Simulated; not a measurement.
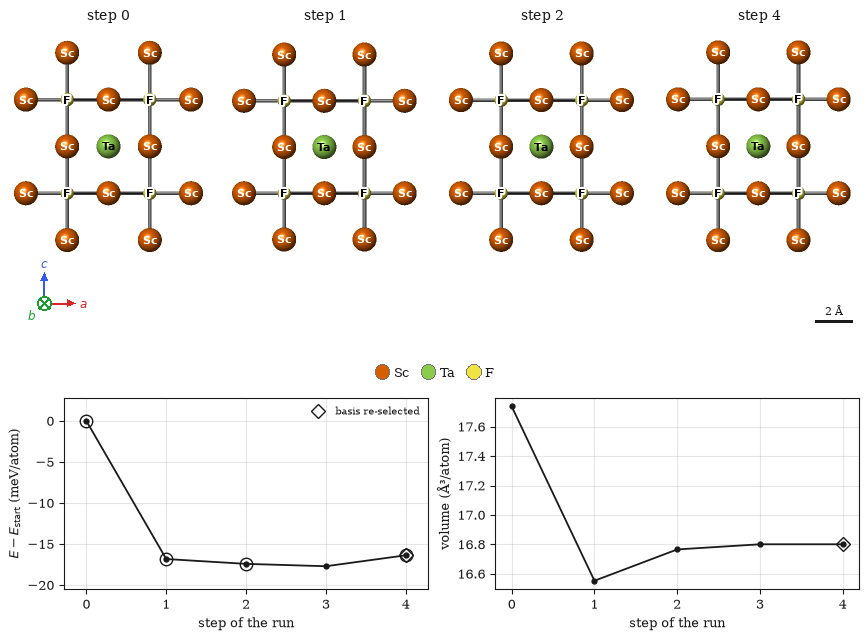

Frames of a relaxation of crystalline Sc2TaF3 (a generated structure, set up in P4/mmm) (coarse preliminary run), marked on the history of the run. The picture is a ball-and-stick view of the cell of the calculation, seen along the b axis.

All numbers below come from an electronic-structure code, DFT PBE, scalar-relativistic, plane waves, PAW.

The input:
```yaml
crystal:
  lattice:
    - [4.54451979, 0.0, 0.0]
    - [0.0, 4.54451979, 0.0]
    - [0.0, 0.0, 5.15312194]
  atoms:
    - { symbol: Sc, position: [0.5, 0.5, 0.0] }
    - { symbol: Sc, position: [0.0, 0.0, 0.5] }
    - { symbol: Ta, position: [0.5, 0.5, 0.5], spin: 1.0 }
    - { symbol: F, position: [0.5, 0.0, 0.0] }
    - { symbol: F, position: [0.0, 0.5, 0.0] }
    - { symbol: F, position: [0.0, 0.0, 0.0] }
basis:
  ecutwfc: 420
kpoints:
  mp_grid: { grid: [4, 4, 4] }
hamiltonian:
  xc: pbe
scf:
  occupations: { method: gaussian, width: 0.1 }
  lower_state_search: "off"
output:
  forces: true
  stress: true
  eigenvalues: true
  populations: true
magnetization:
  spin_polarized: true
relax:
  adjacent_minimum: "off"
  f_tol: 0.04
  max_steps: 70
  cell: { stress_tol: 0.4 }
```

Command:
```bash
dft run input.yaml --threads 1 --pin off --max-ram 2560MiB --backend cpu --events-out ev --progress --plain --runs-dir out
```

**Describe the path.**

Over 3 accepted moves (4 points after the start) the energy falls by 16.4 meV per atom. All forces vanish by symmetry, so only the cell relaxes. Pressure: −3.86 GPa at the start and −0.16 GPa at the end. The SCF was repeated once at an unchanged geometry on a basis and grid sized afresh for the cell, which shifted the energy by 1.3 meV per atom at most. The atoms keep their places relative to the cell (all moves are under 0.005 Å). Cell: a = b 4.545 → 4.417 Å (−2.8 %), c 5.153 → 5.167 Å (+0.3 %). Volume −5.3 %. Among the contacts that change: Sc2–Ta3 3.213 → 3.123 Å, Sc1–F4 2.272 → 2.208 Å, Sc1–Ta3 2.577 → 2.584 Å, Sc2–F6 2.577 → 2.584 Å. The space group stays P4/mmm (No. 123). Energy changes below include the shifts from bases selected anew. From step 0 to 1: volume −6.7 %, energy −16.8 meV per atom. From step 1 to 2: volume +1.3 %, energy −0.6 meV per atom. From step 2 to 4: volume +0.2 %, energy +1.0 meV per atom.

```tsv
step	E − E(0), meV/atom	pressure, GPa	volume, Å³/atom	note
0	0.00	-3.86	17.738	
1	-16.82	1.02	16.553	
2	-17.41	0.07	16.766	
3	-17.70	0.03	16.801	
4	-16.37	-0.16	16.801	same geometry, new basis
```

The PBE cell relaxation behind this (6 atoms in its input) needed 85 s on one thread of Intel Xeon at 2.7 GHz, with a peak memory of 0.49 GiB. The host was shared with other jobs. The program was a development build.
